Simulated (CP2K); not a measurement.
# 76SiO₂–24Li₂O (mol %) glass: distribution of bond angles

A 76SiO₂–24Li₂O (mol %) glass at 2.35 g/cm³. The cell comes from a melt at 4000 K, run with the pair potential of Pedone and co-workers (2006) and cooled to 300 K at 60 K/ps. After that cell and atoms were relaxed with PBE in CP2K, which took the density from 2.30 to 2.35 g/cm³.

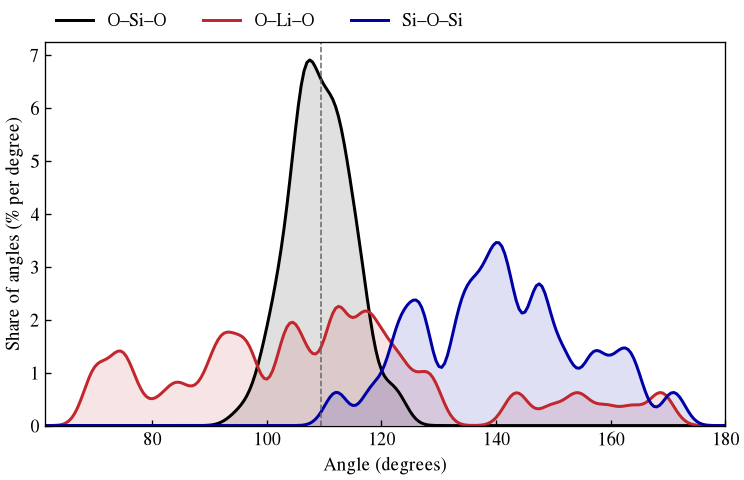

The O–Si–O angles average 109.3° with a standard deviation of 5.4°; every Si atom has four neighbours, and a regular tetrahedron has 109.5° (dashed). The O–Li–O angles average 109.9° with a standard deviation of 25.1°; 5 of the 12 Li atoms have four neighbours, 3 three, 2 two and 2 five, counted to 2.6 Å. The Si–O–Si angles average 140.8° with a standard deviation of 14.0°. The curves are smoothed by 2°.

Values given without a source come from calculations.

The run (CP2K, relaxation, PBE, Li12Si19O44, 75 atoms, k-mesh 1×1×1, basis DZVP-MOLOPT-SR-GTH) took 42 min on 4 MPI ranks of Arm Neoverse V1, shared host.
